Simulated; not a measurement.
# Nb3Sb: one candidate structure

Aim: relax Nb3Sb from this start, BiF3 (D0_3) type (Fm-3m, No. 225), and see where it ends.

Program: an electronic-structure code. Level of theory: DFT PBE, scalar-relativistic, plane waves, PAW. These are calculated values, not measurements.

## (1) The system as given

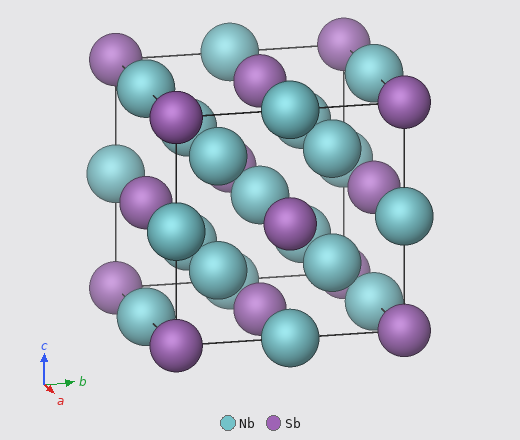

Start, viewed slightly off an axis; niobium teal, antimony purple. Atoms on the faces are drawn again on the opposite ones. The cell drawn here is the conventional one.

As a file:

```
CELL_PARAMETERS angstrom
0.00000 3.38909 3.38909
3.38909 0.00000 3.38909
3.38909 3.38909 0.00000
ATOMIC_POSITIONS crystal
Nb 0.50000 0.50000 0.50000
Nb 0.25000 0.25000 0.25000
Nb 0.75000 0.75000 0.75000
Sb 0.00000 0.00000 0.00000
```

## (2) A first look at the start

File input.yaml:

```yaml
crystal:
  lattice:
    - [0.0, 3.3890918929, 3.3890918929]
    - [3.3890918929, 0.0, 3.3890918929]
    - [3.3890918929, 3.3890918929, 0.0]
  atoms:
    - { symbol: Nb, position: [0.5, 0.5, 0.5] }
    - { symbol: Nb, position: [0.25, 0.25, 0.25] }
    - { symbol: Nb, position: [0.75, 0.75, 0.75] }
    - { symbol: Sb, position: [0.0, 0.0, 0.0] }
basis:
  ecutwfc: 420
kpoints:
  mp_grid: { grid: [6, 6, 6] }
hamiltonian:
  xc: pbe
scf:
  occupations: { method: gaussian, width: 0.1 }
  lower_state_search: "off"
output:
  forces: true
  stress: true
  eigenvalues: true
```

Started as:

```bash
dft run input.yaml --threads 1 --pin off --max-ram 2560MiB --backend cpu --events-out ev --progress --plain --runs-dir out
```

The log of the run, shortened:

```text
[...]
SCF converged after 6 iterations
Free energy (F): -20141.265284 eV
[...]
E sigma→0 (E₀):  -20141.254893 eV
Entropy (-TS):   -0.020782 eV (-5.195 meV/atom)
Fermi energy:    16.994111 eV
[...]
--- Forces (eV/Å), atoms counted from 1 ---
  atom   1  Nb     0.00000000    -0.00000000     0.00000000
  atom   2  Nb     0.00000000     0.00000000    -0.00000000
  atom   3  Nb     0.00000000     0.00000000    -0.00000000
  atom   4  Sb    -0.00000000     0.00000000    -0.00000000
[...]
--- Stress (GPa, compression-positive) ---
       -6.024127      -0.000000      -0.000000
        0.000000      -6.024127       0.000000
       -0.000000      -0.000000      -6.024127
  P = ⅓ Tr σ = -6.0241 GPa (-60.241 kbar)
--- Band table (eV; the first three rows and the last of 16) ---
[...]
```

Run time: 8 s. Hardware: 1 thread of Intel Xeon at 2.50GHz (Skylake/Cascade Lake), shared host; peak memory 0.38 GiB.

The probe gives pressure -6.0 GPa, largest force 0.00 eV/Å, gap on this mesh none (metal). With stress or forces this large, a rough relaxation on a coarse mesh goes ahead of the careful one.

## (3) Coarse relaxation

Edit input.yaml of step 2 so:

```diff
@@ -13,3 +13,3 @@
 kpoints:
-  mp_grid: { grid: [6, 6, 6] }
+  mp_grid: { grid: [4, 4, 4] }
 hamiltonian:
@@ -23 +23,6 @@
   eigenvalues: true
+relax:
+  adjacent_minimum: "off"
+  f_tol: 0.04
+  max_steps: 70
+  cell: { stress_tol: 0.4 }
```

Started as:

```bash
dft run input.yaml --threads 1 --pin off --max-ram 2560MiB --backend cpu --events-out ev --progress --plain --runs-dir out
```

The log of the run:

```text
Warning: RAYON_NUM_THREADS=1 ignored (pool sized by the plan → 1); use --threads N
Engine: dft, x86_64-unknown-linux-gnu
Pseudopotentials: kind: paw
Pseudopotential: Nb, paw, valence charge 13, recommended cutoff 420 eV (normal), Nb.paw
Pseudopotential: Sb, paw, valence charge 15, recommended cutoff 420 eV (normal), Sb.paw
Functional definition: PBE
  parameter kappa = 0.804
  parameter beta = 0.06672455060314922
  exchange = pbe_x(kappa = kappa, mu = beta*pi^2/3)
  correlation = pbe_c(beta = beta)
Crystal: 4 atoms, lattice volume = 77.854 Å³
Basis set: ecut = 420 eV, 1471 PW (Γ), exchange–correlation on 72×72×72 points (8 copies of the dense FFT grid, shifted against one another)
Bands: 33, of which v1, the nominal top of the filled ones, is band 27 counted from 1 (26 counted from 0)
Symmetry: 48 space group operations
Space group: Fm-3m (ITA 225), of the structure as read, at distance tolerance 4.3e-5 Å
k-points: 8 of 64
Non-local potential: Nb, projectors of the file, l = 0: 3, l = 1: 2, l = 2: 2, l = 3: 1
Non-local potential: Sb, projectors of the file, l = 0: 2, l = 1: 2, l = 2: 2, l = 3: 2
PAW form: soft (Blöchl's): semilocal exchange-correlation on the pseudo side does not see the compensation charge
PAW one-centre angular grid: Nb, 590 points (default); XC on 64 Gauss nodes
PAW one-centre angular grid: Sb, 590 points (default); XC on 64 Gauss nodes
Initial density: superposition of atomic densities (neutral atoms: chi_scale 0, normalization atom), corrected by the library's trained network
Initial wavefunctions: pseudopotential atomic-orbital guess
Functional: x = pbe(κ = 0.804, μ = 0.2195149727645171), c = pbe(β = 0.06672455060314922)
SCF iter   1: F=—  HF=-20141.317982 eV  |F-HF|=—  |Δ(HF+E_count)|=         —  Δρ=4.31e-3  dr2=8.93e-3  ethr=1.77e-3  ⟨swp⟩=5.9  Hψ=1101  notcnv=0
preconditioner: auto → none  [insulator: Δε(μ)=0.150 eV  Ē_g=4.755 eV  σ=0.100 eV  W_gap=0.66  n_scr=14 (ndim 8)  ℏωp=18.8 eV  f_vac=0.000  D(μ)=8.04/eV (n_scr^D=112)  ε∞_Penn≈16.7]
SCF iter   2: F=—  HF=-20141.317371 eV  |F-HF|=—  |Δ(HF+E_count)|=   6.11e-4  Δρ=2.00e-3  dr2=1.09e-3  ethr=1.65e-5  ⟨swp⟩=1.1  Hψ=329  notcnv=0
SCF iter   3: F=—  HF=-20141.317577 eV  |F-HF|=—  |Δ(HF+E_count)|=   2.06e-4  Δρ=3.58e-4  dr2=6.51e-5  ethr=2.02e-6  ⟨swp⟩=1.8  Hψ=265  notcnv=0
SCF iter   4: F=—  HF=-20141.317579 eV  |F-HF|=—  |Δ(HF+E_count)|=   1.82e-6  Δρ=5.74e-5  dr2=4.86e-6  ethr=1.21e-7  ⟨swp⟩=2.0  Hψ=373  notcnv=0
iter 5 did not close the SCF: its close was put off for the readings that it lacked (scf_convergence_deferred on its scf_iter line)
SCF iter   5: F=-20141.317577 eV  HF=-20141.317577 eV  |F-HF|=4.00e-11  |Δ(HF+E_count)|=   1.55e-6  Δρ=1.29e-5  dr2=6.05e-8  ethr=9.00e-9  ⟨swp⟩=2.0  Hψ=373  notcnv=0
SCF iter   6: F=-20141.317577 eV  HF=-20141.317577 eV  |F-HF|=4.55e-10  |Δ(HF+E_count)|=   1.98e-8  Δρ=3.08e-6  dr2=2.65e-9  ethr=1.12e-10  ⟨swp⟩=5.0  Hψ=1000  notcnv=0
SCF 1 converged in 6 iterations: F = -20141.317577 eV  dr2 = 2.65e-9
relax step   1: F+E_penalty+E_count = -20141.31757726 eV  Δ(F+E_penalty+E_count) = +0.000e0 eV  max|allowed force component| = 1.619e-17 eV/Å  Δτ_max = 0.0000 Å  P = -5.511 GPa  Ω = 77.854 Å³  (6 SCF iters, dr2 threshold 1.00e-7 eV, accepted)
Crystal: 4 atoms, lattice volume = 68.256 Å³
Basis set: ecut = 420 eV, 1363 PW (Γ), exchange–correlation on 72×72×72 points (8 copies of the dense FFT grid, shifted against one another)
Initial density: handed on by an earlier stage of this run
Initial wavefunctions: those handed on with the density
iter 1 solved again at ethr=6.92e-5 eV; its pass at ethr=3.10e-3 eV (dr2=3.74e-2 eV) is discarded
SCF iter   1: F=—  HF=-20141.018011 eV  |F-HF|=—  |Δ(HF+E_count)|=         —  Δρ=6.43e-3  dr2=3.96e-2  ethr=6.92e-5  ⟨swp⟩=1.1  Hψ=1363  notcnv=0
preconditioner: auto → Kerker (q_TF=auto, 2.624 Å⁻¹)  [metal: Δε(μ)=0.017 eV  Ē_g=5.317 eV  σ=0.100 eV  W_gap=0.10  n_scr=14 (ndim 8)  ℏωp=20.1 eV  f_vac=0.000  D(μ)=8.84/eV (n_scr^D=136)]
SCF iter   2: F=—  HF=-20141.014195 eV  |F-HF|=—  |Δ(HF+E_count)|=   3.82e-3  Δρ=3.80e-3  dr2=1.35e-2  ethr=6.92e-5  ⟨swp⟩=1.1  Hψ=265  notcnv=0
SCF iter   3: F=—  HF=-20141.011962 eV  |F-HF|=—  |Δ(HF+E_count)|=   2.23e-3  Δρ=5.20e-4  dr2=2.13e-4  ethr=2.50e-5  ⟨swp⟩=2.0  Hψ=341  notcnv=0
SCF iter   4: F=—  HF=-20141.011909 eV  |F-HF|=—  |Δ(HF+E_count)|=   5.31e-5  Δρ=1.09e-4  dr2=7.80e-6  ethr=3.94e-7  ⟨swp⟩=2.1  Hψ=391  notcnv=0
iter 5 did not close the SCF: its close was put off for the readings that it lacked (scf_convergence_deferred on its scf_iter line)
SCF iter   5: F=-20141.011906 eV  HF=-20141.011906 eV  |F-HF|=1.85e-7  |Δ(HF+E_count)|=   3.15e-6  Δρ=1.80e-5  dr2=2.81e-7  ethr=1.44e-8  ⟨swp⟩=2.4  Hψ=405  notcnv=0
SCF iter   6: F=-20141.011906 eV  HF=-20141.011906 eV  |F-HF|=5.70e-9  |Δ(HF+E_count)|=   6.35e-8  Δρ=3.99e-6  dr2=9.44e-9  ethr=5.20e-10  ⟨swp⟩=3.6  Hψ=988  notcnv=0
the search or the solves at the SCF's close seem to have found levels that the self-consistency loop had missed (the run counts 1). By its estimate they hold under 1e-12 electrons; where the run keeps them, the occupations were computed again with them
SCF 2 converged in 6 iterations: F = -20141.011906 eV  dr2 = 9.44e-9
relax step   2: F+E_penalty+E_count = -20141.01190582 eV  Δ(F+E_penalty+E_count) = +3.057e-1 eV  max|allowed force component| = 1.480e-16 eV/Å  Δτ_max = 0.0000 Å  P = +18.461 GPa  Ω = 68.256 Å³  energy of the carried Pulay correction = +2.270e-3 eV  (6 SCF iters, dr2 threshold 4.00e-7 eV, rejected (line search))
Crystal: 4 atoms, lattice volume = 75.417 Å³
Basis set: ecut = 420 eV, 1459 PW (Γ), exchange–correlation on 72×72×72 points (8 copies of the dense FFT grid, shifted against one another)
iter 1 solved again at ethr=5.99e-5 eV; its pass at ethr=3.10e-3 eV (dr2=3.23e-2 eV) is discarded
SCF iter   1: F=—  HF=-20141.372005 eV  |F-HF|=—  |Δ(HF+E_count)|=         —  Δρ=5.28e-3  dr2=3.43e-2  ethr=5.99e-5  ⟨swp⟩=1.1  Hψ=1380  notcnv=0
preconditioner: auto → none  [insulator: Δε(μ)=0.116 eV  Ē_g=4.924 eV  σ=0.100 eV  W_gap=0.57  n_scr=14 (ndim 8)  ℏωp=19.1 eV  f_vac=0.000  D(μ)=8.39/eV (n_scr^D=112)  ε∞_Penn≈16.1]
SCF iter   2: F=—  HF=-20141.365930 eV  |F-HF|=—  |Δ(HF+E_count)|=   6.08e-3  Δρ=2.02e-3  dr2=1.67e-3  ethr=5.99e-5  ⟨swp⟩=2.0  Hψ=348  notcnv=0
SCF iter   3: F=—  HF=-20141.366261 eV  |F-HF|=—  |Δ(HF+E_count)|=   3.31e-4  Δρ=8.98e-4  dr2=2.54e-4  ethr=3.09e-6  ⟨swp⟩=2.1  Hψ=338  notcnv=0
SCF iter   4: F=—  HF=-20141.366406 eV  |F-HF|=—  |Δ(HF+E_count)|=   1.45e-4  Δρ=1.22e-4  dr2=5.39e-6  ethr=4.70e-7  ⟨swp⟩=2.1  Hψ=297  notcnv=0
SCF iter   5: F=—  HF=-20141.366412 eV  |F-HF|=—  |Δ(HF+E_count)|=   6.04e-6  Δρ=1.97e-5  dr2=1.15e-7  ethr=9.98e-9  ⟨swp⟩=2.9  Hψ=486  notcnv=0
SCF iter   6: F=—  HF=-20141.366413 eV  |F-HF|=—  |Δ(HF+E_count)|=   9.22e-7  Δρ=1.83e-6  dr2=1.45e-9  ethr=4.74e-12  ⟨swp⟩=3.6  Hψ=1190  notcnv=0
SCF iter   7: F=-20141.366413 eV  HF=-20141.366413 eV  |F-HF|=2.91e-11  |Δ(HF+E_count)|=  8.15e-10  Δρ=2.92e-7  dr2=3.55e-11  ethr=2.69e-12  ⟨swp⟩=2.1  Hψ=943  notcnv=0
SCF 3 converged in 7 iterations: F = -20141.366413 eV  dr2 = 3.55e-11
relax step   3: F+E_penalty+E_count = -20141.36641272 eV  Δ(F+E_penalty+E_count) = -4.884e-2 eV  max|allowed force component| = 7.980e-17 eV/Å  Δτ_max = 0.0000 Å  P = -0.711 GPa  Ω = 75.417 Å³  energy of the carried Pulay correction = +5.495e-4 eV  (7 SCF iters, accepted)
Crystal: 4 atoms, lattice volume = 75.068 Å³
iter 1 solved again at ethr=9.52e-8 eV; its pass at ethr=3.10e-3 eV (dr2=5.14e-5 eV) is discarded
SCF iter   1: F=—  HF=-20141.367243 eV  |F-HF|=—  |Δ(HF+E_count)|=         —  Δρ=2.37e-4  dr2=6.79e-5  ethr=9.52e-8  ⟨swp⟩=2.1  Hψ=1287  notcnv=0
preconditioner: auto → Kerker (q_TF=auto, 2.583 Å⁻¹)  [metal: Δε(μ)=0.074 eV  Ē_g=4.912 eV  σ=0.100 eV  W_gap=0.40  n_scr=14 (ndim 8)  ℏωp=19.2 eV  f_vac=0.000  D(μ)=8.74/eV (n_scr^D=112)]
SCF iter   2: F=—  HF=-20141.367237 eV  |F-HF|=—  |Δ(HF+E_count)|=   5.70e-6  Δρ=1.38e-4  dr2=2.18e-5  ethr=9.52e-8  ⟨swp⟩=1.0  Hψ=264  notcnv=0
SCF iter   3: F=—  HF=-20141.367234 eV  |F-HF|=—  |Δ(HF+E_count)|=   3.13e-6  Δρ=1.99e-5  dr2=4.23e-7  ethr=4.03e-8  ⟨swp⟩=2.0  Hψ=338  notcnv=0
iter 4 did not close the SCF: its close was put off for the readings that it lacked (scf_convergence_deferred on its scf_iter line)
SCF iter   4: F=-20141.367234 eV  HF=-20141.367234 eV  |F-HF|=7.07e-9  |Δ(HF+E_count)|=   1.06e-7  Δρ=3.17e-6  dr2=6.93e-9  ethr=7.84e-10  ⟨swp⟩=2.0  Hψ=373  notcnv=0
iter 5 did not close the SCF: its close was put off for the readings that it lacked (scf_convergence_deferred on its scf_iter line)
SCF iter   5: F=-20141.367234 eV  HF=-20141.367234 eV  |F-HF|=1.67e-10  |Δ(HF+E_count)|=   5.26e-9  Δρ=6.78e-7  dr2=4.10e-10  ethr=1.28e-11  ⟨swp⟩=2.1  Hψ=439  notcnv=0
SCF iter   6: F=-20141.367234 eV  HF=-20141.367234 eV  |F-HF|=3.64e-12  |Δ(HF+E_count)|=  1.09e-11  Δρ=1.57e-7  dr2=1.70e-11  ethr=1.00e-12  ⟨swp⟩=1.0  Hψ=648  notcnv=0
SCF 4 converged in 6 iterations: F = -20141.367234 eV  dr2 = 1.70e-11
relax step   4: F+E_penalty+E_count = -20141.36723374 eV  Δ(F+E_penalty+E_count) = -8.210e-4 eV  max|allowed force component| = 9.714e-17 eV/Å  Δτ_max = 0.0000 Å  P = +0.030 GPa  Ω = 75.068 Å³  energy of the carried Pulay correction = +6.295e-4 eV  (6 SCF iters, dr2 threshold 4.00e-7 eV, accepted)
Basis set: ecut = 420 eV, 1459 PW (Γ), exchange–correlation on 64×64×64 points (8 copies of the dense FFT grid, shifted against one another)
Initial wavefunctions: pseudopotential atomic-orbital guess (no wavefunctions were taken with the density)
iter 1 solved again at ethr=2.27e-9 eV; its pass at ethr=3.10e-3 eV (dr2=1.22e-6 eV) is discarded
SCF iter   1: F=—  HF=-20141.366549 eV  |F-HF|=—  |Δ(HF+E_count)|=         —  Δρ=5.47e-5  dr2=2.85e-7  ethr=2.27e-9  ⟨swp⟩=4.1  Hψ=1951  notcnv=0
preconditioner: auto → Kerker (q_TF=auto, 2.583 Å⁻¹)  [metal: Δε(μ)=0.076 eV  Ē_g=4.913 eV  σ=0.100 eV  W_gap=0.41  n_scr=14 (ndim 8)  ℏωp=19.2 eV  f_vac=0.000  D(μ)=8.73/eV (n_scr^D=112)]
SCF iter   2: F=—  HF=-20141.366545 eV  |F-HF|=—  |Δ(HF+E_count)|=   3.85e-6  Δρ=2.88e-5  dr2=7.60e-8  ethr=5.28e-10  ⟨swp⟩=1.9  Hψ=431  notcnv=0
iter 3 did not close the SCF: its close was put off for the readings that it lacked (scf_convergence_deferred on its scf_iter line)
SCF iter   3: F=-20141.366545 eV  HF=-20141.366545 eV  |F-HF|=1.53e-10  |Δ(HF+E_count)|=   1.25e-7  Δρ=1.40e-6  dr2=6.38e-10  ethr=1.41e-10  ⟨swp⟩=2.0  Hψ=479  notcnv=0
iter 4 did not close the SCF: its close was put off for the readings that it lacked (scf_convergence_deferred on its scf_iter line)
SCF iter   4: F=-20141.366545 eV  HF=-20141.366545 eV  |F-HF|=2.55e-11  |Δ(HF+E_count)|=  3.35e-10  Δρ=2.48e-7  dr2=4.57e-11  ethr=1.18e-12  ⟨swp⟩=2.0  Hψ=326  notcnv=0
iter 5 did not close the SCF: its close was put off for the readings that it lacked (scf_convergence_deferred on its scf_iter line)
SCF iter   5: F=-20141.366545 eV  HF=-20141.366545 eV  |F-HF|=0.00e0  |Δ(HF+E_count)|=  1.46e-11  Δρ=5.50e-8  dr2=3.17e-12  ethr=1.00e-12  ⟨swp⟩=1.0  Hψ=264  notcnv=0
iter 6 did not close the SCF: its close was put off for the readings that it lacked (scf_convergence_deferred on its scf_iter line)
SCF iter   6: F=-20141.366545 eV  HF=-20141.366545 eV  |F-HF|=0.00e0  |Δ(HF+E_count)|=    0.00e0  Δρ=1.16e-8  dr2=5.63e-14  ethr=1.00e-12  ⟨swp⟩=1.0  Hψ=264  notcnv=0
SCF iter   7: F=-20141.366545 eV  HF=-20141.366545 eV  |F-HF|=1.09e-11  |Δ(HF+E_count)|=  3.64e-12  Δρ=2.72e-9  dr2=4.06e-15  ethr=1.00e-12  ⟨swp⟩=1.0  Hψ=560  notcnv=0
SCF 5 converged in 7 iterations: F = -20141.366545 eV  dr2 = 4.06e-15
relax step   5: F+E_penalty+E_count = -20141.36654496 eV  Δ(F+E_penalty+E_count) = +6.888e-4 eV  max|allowed force component| = 1.608e-16 eV/Å  Δτ_max = 0.0000 Å  P = +0.032 GPa  Ω = 75.068 Å³  stress off target by 3.23e-2 GPa  SCF on the basis re-selected at this cell (its energy is not comparable with the rows above)  (7 SCF iters)
basis re-selected at this cell: Δ(F+E_penalty+E_count) = +6.888e-4 eV, ΔP = +0.002 GPa vs the last step (what re-selecting the basis moved, of the pressure what is left beyond the Pulay correction that the steps carried, after the strain that the cell walked since its last selection, with what the two solves' SCF thresholds leave and, on support functions, any second-order correction that the steps lacked; it is no measure of the basis error at this ecutwfc). The dense FFT grid was sized anew with the basis: this SCF ran on 32×32×32 points, the steps before it on 36×36×36, so part of this shift can come from that change (see relax.cell in the input reference). This SCF's stress stands 3.23e-2 GPa from its target on what of the cell is left free (relax.cell.stress_tol is 4.00e-1 GPa) and its largest allowed force component is 1.61e-16 eV/Å (relax.f_tol is 4.00e-2 eV/Å): within both
SCF converged after 7 iterations
Free energy (F): -20141.366545 eV
Harris-Foulkes:  -20141.366545 eV  (|F-HF|=1.09e-11)
Internal energy: -20141.322910 eV  (E = F + TS)
E sigma→0 (E₀):  -20141.344727 eV
Entropy (-TS):   -0.043635 eV (-10.909 meV/atom)
Fermi energy:    17.632298 eV
--- Per-component energies (eV) ---
  E_band       = -286.133238
  E_kinetic    = 1394.222118
  E_local      = -3312.487372  (includes V_loc(G=0)·N_el)
  E_nonlocal   = 726.445424
  E_hartree    = 1232.915725
  E_xc         = -665.888317
  E_vxc        = -736.545356  (∫ρ·V_xc dr)
  E_paw        = -13799.711094  (= ΣΔE_a)
  E_vpaw       = -823.599523  (= ΣTr[D̂ρ^β])
  E_aug_tail   = 0.000020  (compensation charges beyond the density's cutoff)
  E_ewald      = -5716.819414
  E_smearing   = -0.043635  (= −TS)
  E_closure    = -0.000000  (closes the sum)
  Σ components = -20141.366545   (vs F -20141.366545, Δ=0.00e0)
--- Forces (eV/Å), atoms counted from 1 ---
  atom   1  Nb     0.00000000    -0.00000000     0.00000000
  atom   2  Nb     0.00000000     0.00000000     0.00000000
  atom   3  Nb     0.00000000    -0.00000000    -0.00000000
  atom   4  Sb    -0.00000000    -0.00000000    -0.00000000
  max |Σ_I F_I| component: 4.16e-17 eV/Å
--- Stress (GPa, compression-positive) ---
        0.032311       0.000000       0.000000
        0.000000       0.032311       0.000000
        0.000000       0.000000       0.032311
  P = ⅓ Tr σ = 0.0323 GPa (0.323 kbar)
--- Band table (eV; the first three rows and the last of 8) ---
  k-point 0: bands = ["-37.1182", "-36.9889", "-36.8352", "-13.3380", "-13.3380", "-13.3380", "-13.2843", "-13.2843", "-13.2843", "-12.7568", "-12.7568", "-12.7568", "-11.6292", "-11.6292", "-11.6137", "-11.6137", "-11.6137", "6.4301", "13.4353", "13.4353", "13.4353", "14.3963", "14.3963", "16.7205", "16.7205", "16.7205", "17.5123", "19.6378", "19.6378", "19.6378", "20.5369", "20.5369", "21.0174"]
  k-point 1: bands = ["-37.0895", "-36.9963", "-36.8572", "-13.4302", "-13.4283", "-13.4283", "-13.1972", "-13.1972", "-13.1118", "-12.8278", "-12.7521", "-12.7521", "-11.6366", "-11.6269", "-11.6269", "-11.6170", "-11.6170", "6.8713", "12.6421", "13.2586", "13.2586", "15.3295", "15.3295", "16.0778", "16.5252", "16.5252", "18.2967", "18.5853", "18.5853", "19.2923", "20.2929", "20.2929", "20.5869"]
  k-point 2: bands = ["-37.0450", "-37.0140", "-36.8846", "-13.4753", "-13.4753", "-13.3950", "-13.1540", "-13.1540", "-13.1520", "-12.8097", "-12.7468", "-12.7468", "-11.6625", "-11.6293", "-11.6293", "-11.6158", "-11.6158", "7.3690", "12.0356", "13.2935", "13.2935", "15.8280", "15.9454", "15.9454", "16.7657", "16.7657", "17.5145", "17.7456", "17.7456", "19.6393", "19.6393", "19.9945", "20.3143"]
  k-point 7: bands = ["-37.0137", "-37.0137", "-36.9167", "-13.6053", "-13.4087", "-13.4087", "-13.2797", "-13.0521", "-13.0258", "-12.7938", "-12.7938", "-12.7136", "-11.6503", "-11.6503", "-11.6346", "-11.6243", "-11.6240", "7.4603", "12.8180", "12.8180", "13.9451", "14.9122", "15.9523", "15.9523", "16.3854", "17.1851", "17.1851", "17.5662", "18.5755", "19.1555", "19.2828", "19.4705", "19.4705"]
--- Relaxed structure (4 steps of the walk, 3 accepted, 1 SCFs on fresh bases) ---
  F+E_penalty+E_count = -20141.36654496 eV   max|allowed force component| = 1.608e-16 eV/Å   (the final SCF, on the basis selected at the relaxed cell)
  cell:  # Å, volume = 75.0685 Å³
    - [6.369215041119488e-35, 3.348182865731517, 3.348182865731517]
    - [3.348182865731517, -7.026040342234937e-35, 3.348182865731517]
    - [3.348182865731517, 3.348182865731517, 1.0827665569903128e-34]
  atoms:
    - { symbol: Nb, position: [0.49999999999999994, 0.49999999999999994, 0.49999999999999994] }
    - { symbol: Nb, position: [0.24999999999999997, 0.24999999999999997, 0.24999999999999997] }
    - { symbol: Nb, position: [0.7499999999999999, 0.7499999999999999, 0.7499999999999999] }
    - { symbol: Sb, position: [-1.5834694698590642e-35, 1.9386401920704432e-35, 8.879268055284472e-36] }
```

Wall time 30 s (1 thread of Intel Xeon at 2.50GHz (Skylake/Cascade Lake), shared host); peak memory 0.37 GiB.

Relaxation path:

```
step  energy from step 1 (eV/cell)  largest force component (eV/Å)  pressure (GPa)  volume (Å³)
   1                        0.0000                          0.0000           -5.51        77.85
   2                        0.3057                          0.0000           18.46        68.26
   3                       -0.0488                          0.0000           -0.71        75.42
   4                       -0.0497                          0.0000            0.03        75.07
   5                       -0.0490                          0.0000            0.03        75.07
```

Step 1 is the start. Step 5 repeats the geometry before it on a plane-wave basis chosen anew for that cell, so its energy need not be comparable with the rows above. Step 2 was tried and not accepted.

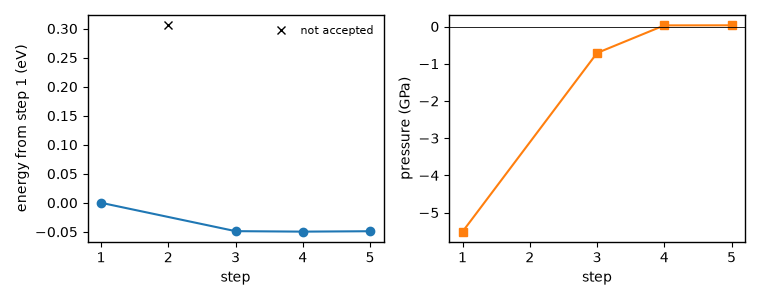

Energy and pressure along the relaxation.

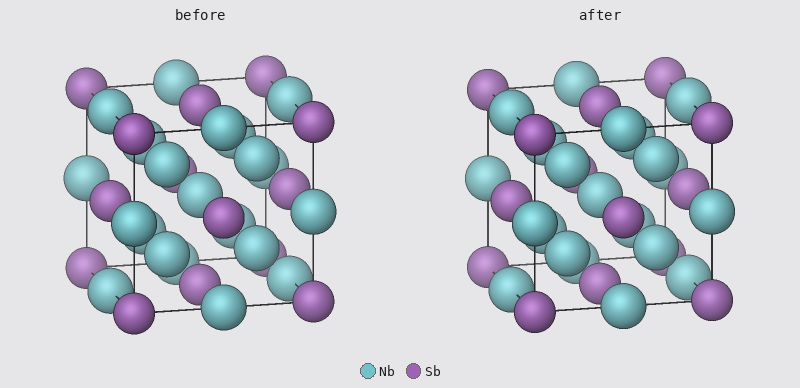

The structure before (left) and after (right) the relaxation, drawn at the same scale. The change is too small to see at this scale.

Lengths and angles in the start's conventional setting:

|  | before | after | change |
| --- | --- | --- | --- |
| a (Å) | 6.778 | 6.696 | -1.2 % |
| b (Å) | 6.778 | 6.696 | -1.2 % |
| c (Å) | 6.778 | 6.696 | -1.2 % |
| volume (Å³/atom) | 19.46 | 18.77 | -3.6 % |
| shortest distance (Å) | 2.935 | 2.900 | -1.2 % |
| space group (0.01 Å) | Fm-3m | Fm-3m | same |

Forces and stress were held to the start's 48 operations: a distortion of lower symmetry was not tested.

[end of part 1 of 2]
